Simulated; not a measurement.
# The stack of 1T-SiS2 under 2H-WSe2, shifted by a third of the diagonal between two gates, part 3 of 3

How do the bands of the stack of 1T-SiS2 under 2H-WSe2, shifted by a third of the diagonal follow a displacement field between two gates?

Plane-wave DFT, PBE-D3(BJ), built-in PAW.

So far, gap along the path (eV): step 3 (gated layer, displacement field 0, start network) 0.196; step 4 (displacement field 1.81 V/nm) 0.0809; step 5 (displacement field -1.81 V/nm) 0.341.

## Step 7: Gated layer, displacement field -3.62 V/nm

File input.yaml:

```yaml
crystal:
  lattice:
    - [3.2772340991, 0.0, 0.0]
    - [-1.6386170495, 2.838167984, 0.0]
    - [0.0, 0.0, 47.6413855989]
  atoms:
    - { symbol: S, position: [0.6666666667, 0.3333333333, 0.4051099639] }
    - { symbol: Si, position: [0.0, 0.0, 0.4328684851] }
    - { symbol: S, position: [0.3333333333, 0.6666666667, 0.4606060006] }
    - { symbol: Se, position: [0.6666666667, 0.3333333333, 0.524063875] }
    - { symbol: W, position: [0.3333333333, 0.6666666667, 0.5594711602] }
    - { symbol: Se, position: [0.6666666667, 0.3333333333, 0.5948900361] }
  periodic: [true, true, false]
  symmetry: { detect: true }
kpoints:
  mp_grid: { grid: [24, 24, 1] }
  band_path:
    path: [[0, 0, 0], [0.5, 0, 0], [0.33333333, 0.33333333, 0], [0, 0, 0]]
    npoints: 16
hamiltonian:
  xc: pbe
  dispersion: d3bj
scf:
  occupations: { method: fermi_dirac, width: 0.02585 }
  convergence: { dr2_threshold: 1.0e-10 }
output:
  forces: true
  eigenvalues: true
  dos: { projected: true, e_range: [-3, 3], de: 0.01 }
  write_potential: true
  write_density: true
  volumetric_format: npy
  elf: true
external_charges:
  - { charge: 0, barrier: 10, axis: 3, height: 30.841, sigma: 0.25 }
  - { charge: 0.018603, axis: 3, height: 32.341, sigma: 0.33 }
  - { charge: 0, barrier: 10, axis: 3, height: 16.8, sigma: 0.25 }
  - { charge: -0.018603, axis: 3, height: 15.3, sigma: 0.33 }
```

On the command line:

```console
dft run input.yaml --threads 4 --pin off --max-ram 6144MiB --backend cpu --events-out ev --progress --plain --runs-dir out
```

Numbers of over 12 decimals in the logs are rounded to 6 here.

Output:

```text
[...]
Crystal: 6 atoms, lattice volume = 443.129 Å³
Basis set: ecut = 420 eV, 8835 PW (Γ), exchange–correlation on 48×48×640 points (8 copies of the dense FFT grid, shifted against one another)
Bands: 38, of which v1, the nominal top of the filled ones, is band 31 counted from 1 (30 counted from 0)
Symmetry: 6 space group operations
[...]
k-points: 61 of 576 (time reversal used)
[...]
--- Band table (eV; the first three rows and the last of 61) ---
  k-point 0: bands = [... 27 lower, -6.3626, -6.1867, -6.1867, -5.2827, -2.0385, -2.0385, -1.8956, -1.8956, ... 3 higher]
  k-point 1: bands = [... 27 lower, -6.2425, -6.1947, -6.1507, -5.2892, -2.1139, -2.0392, -1.9915, -1.9305, ... 3 higher]
  k-point 2: bands = [... 27 lower, -6.3707, -6.1092, -6.0670, -5.3227, -2.3193, -2.2645, -2.0330, -1.8568, ... 3 higher]
  k-point 60: bands = [... 27 lower, -7.5952, -7.1069, -6.9664, -5.0547, -3.3302, -3.0300, -2.1609, -1.5693, ... 3 higher]
[key lines of the parts left out:]
SCF converged after 16 iterations
Free energy (F): -23768.183308 eV
Fermi energy:    -4.812462 eV
```

Wall time 32 s (4 threads of AMD EPYC 9R14 (Zen 4), shared host); peak memory 1.4 GiB.

The density of states has structure finer than the step of the table below, so its rows give means over 0.2 eV, whole bins alone (the curve runs from -3 to 2.25 eV). Peaks (eV: height): -2.41: 8.50, -2.22: 9.87, -2.10: 9.31, -2.01: 9.75, -1.81: 9.50, 1.81: 8.96, 2.23: 8.17.

Table of density of states by energy, zero at the Fermi level of the run, which the smearing sets inside the gap; means over each step:

| energy (eV) | density of states (states/eV a cell) |
| --- | --- |
| -2.8 | 4.27 |
| -2.6 | 4.03 |
| -2.4 | 5.58 |
| -2.2 | 7.22 |
| -2.0 | 7.30 |
| -1.8 | 6.91 |
| -1.6 | 4.05 |
| -1.4 | 3.48 |
| -1.2 | 2.55 |
| -1.0 | 3.47 |
| -0.8 | 2.47 |
| -0.6 | 1.77 |
| -0.4 | 0.726 |
| -0.2 | 0.0824 |
| 0.0 | 0 |
| 0.2 | 0.0473 |
| 0.4 | 0.442 |
| 0.6 | 0.465 |
| 0.8 | 0.504 |
| 1.0 | 0.540 |
| 1.2 | 0.615 |
| 1.4 | 1.01 |
| 1.6 | 3.01 |
| 1.8 | 4.51 |
| 2.0 | 3.62 |

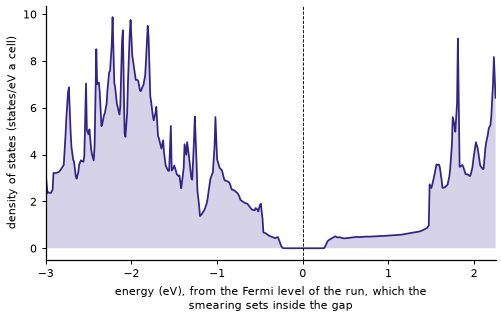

Density of states, plotted against energy.

The gap, the smaller of path and mesh, is 0.493 eV.

## Step 8: Gated layer, displacement field 5.43 V/nm

input.yaml: that of step 7 with these lines changed.

```diff
@@ -35,4 +35,4 @@
   - { charge: 0, barrier: 10, axis: 3, height: 30.841, sigma: 0.25 }
-  - { charge: 0.018603, axis: 3, height: 32.341, sigma: 0.33 }
+  - { charge: -0.027904, axis: 3, height: 32.341, sigma: 0.33 }
   - { charge: 0, barrier: 10, axis: 3, height: 16.8, sigma: 0.25 }
-  - { charge: -0.018603, axis: 3, height: 15.3, sigma: 0.33 }
+  - { charge: 0.027904, axis: 3, height: 15.3, sigma: 0.33 }
```

Output:

```text
[...]
Crystal: 6 atoms, lattice volume = 443.129 Å³
Basis set: ecut = 420 eV, 8835 PW (Γ), exchange–correlation on 48×48×640 points (8 copies of the dense FFT grid, shifted against one another)
Bands: 38, of which v1, the nominal top of the filled ones, is band 31 counted from 1 (30 counted from 0)
Symmetry: 6 space group operations
[...]
k-points: 61 of 576 (time reversal used)
[...]
--- Band table (eV; the first three rows and the last of 61) ---
  k-point 0: bands = [... 27 lower, -6.4632, -5.8697, -5.8697, -4.9981, -2.1213, -1.7237, -1.7237, -1.6360, ... 3 higher]
  k-point 1: bands = [... 27 lower, -6.4425, -5.9172, -5.8324, -5.0058, -2.0531, -1.7776, -1.6835, -1.6674, ... 3 higher]
  k-point 2: bands = [... 27 lower, -6.3100, -6.0492, -5.7846, -5.0404, -2.0983, -1.9304, -1.8318, -1.7163, ... 3 higher]
  k-point 60: bands = [... 27 lower, -7.4925, -7.2642, -7.0220, -4.7444, -3.2105, -3.0179, -1.8959, -1.2751, ... 3 higher]
[key lines of the parts left out:]
SCF converged after 16 iterations
Free energy (F): -23768.166558 eV
Fermi energy:    -4.771391 eV
```

Run time: 31 s. Hardware: 4 threads; peak memory 1.4 GiB; 2 min of CPU time.

Running mean over a fixed 2.5 Å (it still follows the layers) of the planar mean; beyond a gate it holds the 10 eV model barrier. The electron's electrostatic potential energy less the Fermi level by z:

| z (Å) | electron's electrostatic potential energy less the Fermi level (eV) |
| --- | --- |
| 5.0 | 13.1 |
| 7.5 | 13.1 |
| 10.0 | 13.1 |
| 12.5 | 13.1 |
| 15.0 | 13.2 |
| 17.5 | 5.37 |
| 20.0 | -9.10 |
| 22.5 | -2.54 |
| 25.0 | -4.18 |
| 27.5 | -8.92 |
| 30.0 | 5.20 |
| 32.5 | 16.3 |
| 35.0 | 16.5 |
| 37.5 | 16.5 |
| 40.0 | 16.5 |
| 42.5 | 16.5 |

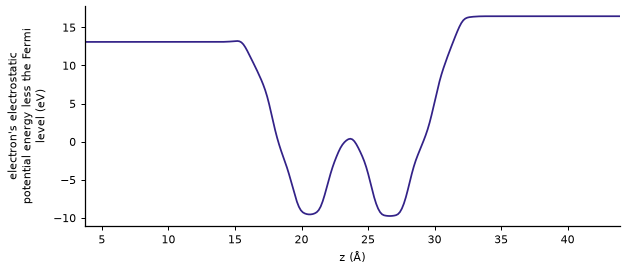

Electron's electrostatic potential energy less the Fermi level against z.

There is no gap.

## Step 9: The series together

This step: plane-wave DFT, PBE-D3(BJ), built-in PAW; response to a displacement field between two gates.

The potential behind each gate is read from every run and counted from the uncharged case.

This step gave:

```yaml
electrostatic_distance_between_the_gates: 6.724 Å
geometric_distance_between_the_gates: 17.04 Å
```

Electron's potential behind the upper gate less behind the lower, less the value without field. Table of step of the electron's potential energy between the gates by displacement field D/eps0:

| displacement field D/eps0 (V/nm) | step of the electron's potential energy between the gates (eV) |
| --- | --- |
| -3.62 | -2.52 |
| -1.81 | -1.26 |
| 0.00 | 0 |
| 1.81 | 1.22 |
| 3.62 | 2.40 |
| 5.43 | 3.56 |

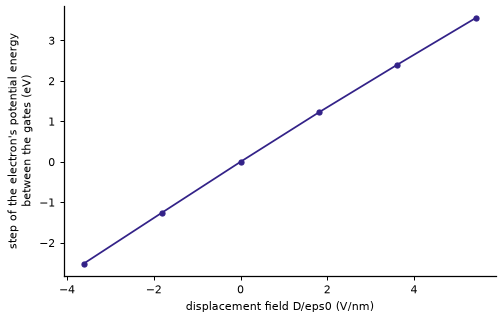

Step of the electron's potential energy between the gates, plotted against displacement field D/eps0.

The smaller of the gaps on the path and on the k-mesh, counted as 0 under 0.03 eV. Gap against displacement field D/eps0:

| displacement field D/eps0 (V/nm) | gap (eV) |
| --- | --- |
| -3.62 | 0.493 |
| -1.81 | 0.341 |
| 0.00 | 0.196 |
| 1.81 | 0.0809 |
| 3.62 | 0 |
| 5.43 | 0 |

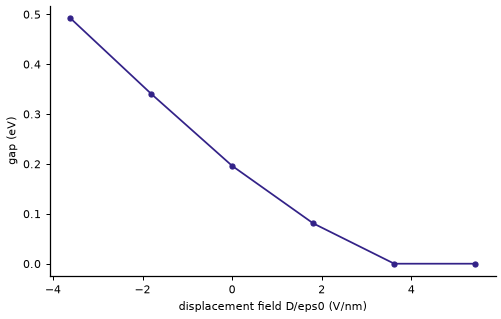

Gap against displacement field D/eps0.

By hand: 5.43 V/nm over the 17.04 Å between the sheets would give 9.25 V in vacuum; the run has 3.56 V, as over 6.55 Å.

## Step 10: Varying the input

This step: plane-wave DFT, PBE-D3(BJ), built-in PAW.

An input spoilt on purpose, to show how the run answers: it repeats the earlier run at 1.81 V/nm with scf.n_extra_bands to 0 and scf.occupations from method: fermi_dirac, width: 0.02585 to method: fermi_dirac, width: 0.3, and scf.max_iter set to 75.

input.yaml, the sections that differ from step 8:

```yaml
scf:
  occupations: { method: fermi_dirac, width: 0.3 }
  convergence: { dr2_threshold: 1.0e-10 }
  n_extra_bands: 0
  max_iter: 75
output:
  forces: true
  eigenvalues: true
  write_potential: true
  write_density: true
  volumetric_format: npy
external_charges:
  - { charge: 0, barrier: 10, axis: 3, height: 30.841, sigma: 0.25 }
  - { charge: -0.009301, axis: 3, height: 32.341, sigma: 0.33 }
  - { charge: 0, barrier: 10, axis: 3, height: 16.8, sigma: 0.25 }
  - { charge: 0.009301, axis: 3, height: 15.3, sigma: 0.33 }
# crystal, kpoints, hamiltonian: as in step 8
```

Output:

```text
Error: inconsistent input (scf.n_extra_bands, scf.occupations.method): n_bands = 31 leaves no empty band above the 31 bands per channel that the deck's 62 electrons occupy, and the occupations search for the Fermi level (a smearing at a finite width, or tetrahedra): a level found among occupied bands alone can fill a metal as an insulator; raise scf.n_extra_bands until at least 32 bands are solved (omitted, it auto-derives to 46) (see scf.n_extra_bands in the input reference)
```

Wall time 0.08 s (4 threads); peak memory 0.1 GiB.

The input was rejected at the start.

The program's message: “Error: inconsistent input (scf.n_extra_bands, scf.occupations.method): n_bands = 31 leaves no empty band above the 31 bands per channel that the deck's 62 electrons occupy, and the occupations search …”

The fault put into the input: too few bands.

## Step 11: Varying the input

An input spoilt on purpose, to show how the run answers: it repeats the earlier run at 1.81 V/nm with scf.occupations from method: fermi_dirac, width: 0.02585 removed, and scf.max_iter set to 60.

input.yaml: that of step 10 with these lines changed.

```diff
@@ -23,6 +23,4 @@
 scf:
-  occupations: { method: fermi_dirac, width: 0.3 }
   convergence: { dr2_threshold: 1.0e-10 }
-  n_extra_bands: 0
-  max_iter: 75
+  max_iter: 60
 output:
```

Output:

```text
Error: YAML parse error: `scf.occupations.method` is required: fixed only where the cell keeps a band gap throughout the run, explicit beside scf.occupations.values (under evaluate: without them), else a smearing such as fermi_dirac (scf.occupations.width is optional; its entry in the input reference gives the default)
```

The job ended after 0.03 s (4 threads; peak memory 0.029 GiB).

The input was rejected at the start.

The program's message: “Error: YAML parse error: `scf.occupations.method` is required: fixed only where the cell keeps a band gap throughout the run, explicit beside scf.occupations.values (under evaluate: without them), els …”

The fault put into the input: no occupation method.

## Step 12: What came out

| Property | Result |
| --- | --- |
| gap with uncharged gates | 0.196 eV |
| electrostatic distance between the gates | 6.72 Å |
| geometric distance between the gates | 17.0 Å |
| gap at 5.43 V/nm | none |

**Reading.** The gap of 0.20 eV is closed at 5.4 V/nm. The layers screen the field: the voltage is that of a vacuum gap 10.3 Å narrower than the real distance. The gates are charged sheets behind model barriers, not atoms. Gaps are the smaller of those on the path and on the mesh; band edges between these points would make them smaller still. Spin-orbit coupling is left out, which matters for the bands of elements this heavy.

[Logs are printed without paths, hosts, clocks, repeated set-up lines and the standing remarks that a program may print on its own settings, such as how far it seeks lower states.]

[Hosts, paths, dates, database ids (printed as entryN), source tags and the programs' standing remarks are cut or masked in the printed files.]

[Maps of the electrostatic potential energy from the program leave out the sawtooth potential of an applied field or a dipole correction, so their vacuum need not be flat; planar profiles and work functions include it.]
